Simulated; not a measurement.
C3H11BGeO (SMILES B[O][Ge]([CH3])([CH3])[CH3])

The calculation's input:

```
crystal:
  periodic: [false, false, false]
  atoms:
    - {symbol: C, position_ang: [1.397806, -0.763078, -0.026762]}
    - {symbol: C, position_ang: [-0.718233, 1.313361, -1.379402]}
    - {symbol: C, position_ang: [-1.089865, -1.898584, -1.790327]}
    - {symbol: B, position_ang: [-2.290563, 0.204694, 1.485007]}
    - {symbol: Ge, position_ang: [-0.438305, -0.470932, -0.626442]}
    - {symbol: O, position_ang: [-1.437930, -0.644002, 0.900084]}
    - {symbol: H, position_ang: [-2.517011, 1.305642, 1.014088]}
    - {symbol: H, position_ang: [-2.842523, -0.147625, 2.507389]}
    - {symbol: H, position_ang: [1.473458, -1.730603, 0.491214]}
    - {symbol: H, position_ang: [2.087796, -0.766533, -0.884794]}
    - {symbol: H, position_ang: [1.704373, 0.032857, 0.668255]}
    - {symbol: H, position_ang: [-1.775652, 1.465274, -1.639919]}
    - {symbol: H, position_ang: [-0.110338, 1.424413, -2.290955]}
    - {symbol: H, position_ang: [-0.420177, 2.090074, -0.660228]}
    - {symbol: H, position_ang: [-1.015407, -2.866939, -1.273743]}
    - {symbol: H, position_ang: [-0.493590, -1.944506, -2.714812]}
    - {symbol: H, position_ang: [-2.142294, -1.722944, -2.058798]}
basis:
  gaussian:
    orbitals: def2-SVPD
output:
  forces: true
  orbitals: {seedname: orbitals}
hamiltonian:
  xc: pbe0
```

Command:

```sh
dft run input.yaml --threads 4 --pin off --max-ram 7830MiB --events-out events.jsonl --progress --plain --runs-dir runs
```

Geometry: B3LYP-D3(BJ)/def2-SVP.

All numbers below come from an electronic-structure code, isolated molecule in a Gaussian basis; Kohn-Sham density functional theory, functional PBE0.

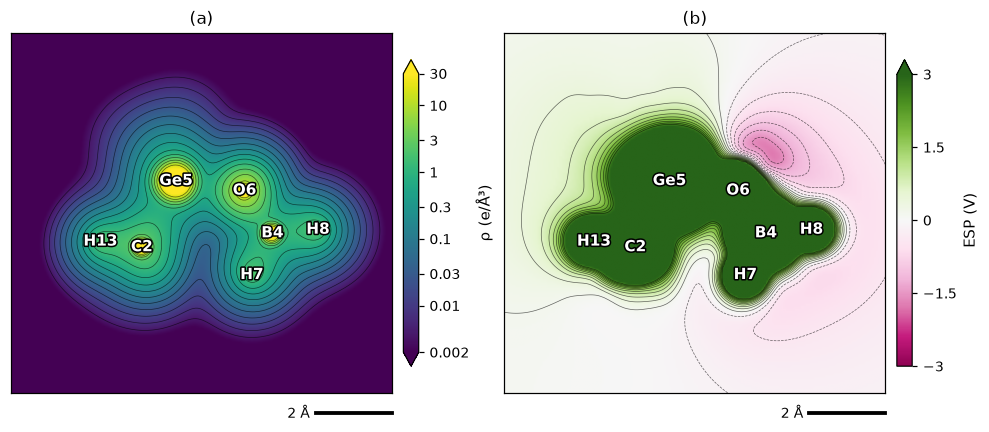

Figure 1. (a) total electron density; (b) electrostatic potential on the plane of atoms C2, Ge5 and O6.

Describe what can be read from this map.

- The section cuts through C, B, Ge, O and H sites.
- B–O (1.34 Å): ρ is about 2.2 e/Å³ halfway.
- Ge–O (1.83 Å): ρ at the midpoint is about 0.84 e/Å³.
- C–Ge (1.96 Å): ρ is about 0.88 e/Å³ halfway.
- C–H (1.10 Å): ρ at the midpoint is about 1.9 e/Å³.
- B–H (1.21 Å): ρ is about 1.2 e/Å³ halfway.
- In this plane, outside the dense part of the molecule, the potential is most negative (−1.8 V) near O6.

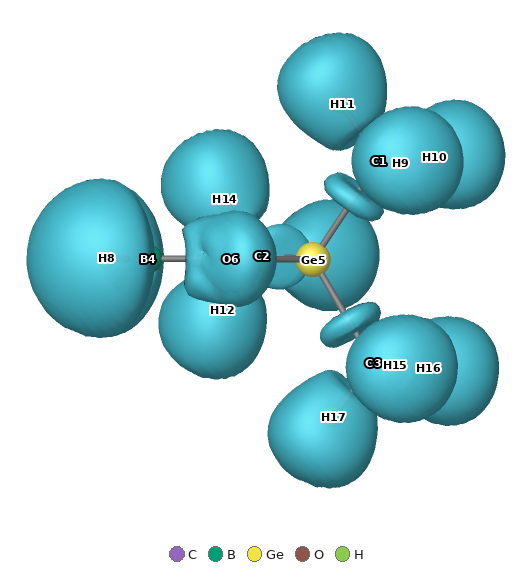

Figure 2. Isosurface of the ELF at 0.8 (cyan), seen across its widest extent. Only the valence region is drawn (cores and ρ < 0.01 e/Å³ removed).

Where are the electrons localised?

At this value the surface marks out eleven regions around hydrogen nuclei, three lobes of the valence shell of C pointing towards Ge (polar bonds) and one region on O in which the atom's valence shell and bonds are merged.


B–O (1.34 Å): the ELF peaks at about 0.90 between the atoms, as expected for a short, strongly polar bond. Ge–O (1.83 Å): the ELF peaks at about 0.85 in the valence shell of O, 0.6 Å from its nucleus, and is about 0.35 at the midpoint.

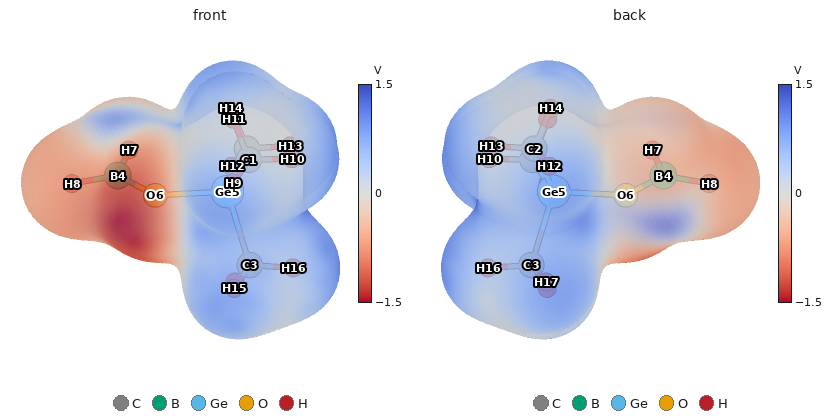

Figure 3. The electrostatic potential painted on the density surface at 0.002 e/bohr³, seen from the front and from behind; the colour scale runs from red (negative) to blue (positive).

Describe the electrostatic potential map.

The most negative region (about −1.4 V) lies over O6, the most positive (about +1.3 V) over Ge5. O6 is a likely acceptor of a hydrogen bond.

How polar is the molecule by this calculation?

Its dipole moment is 2.88 D.

The run behind this (17 atoms in its input) took 8.7 s (wall time) on 4 threads of Arm Neoverse V1. The host was shared, and the program was a development build.
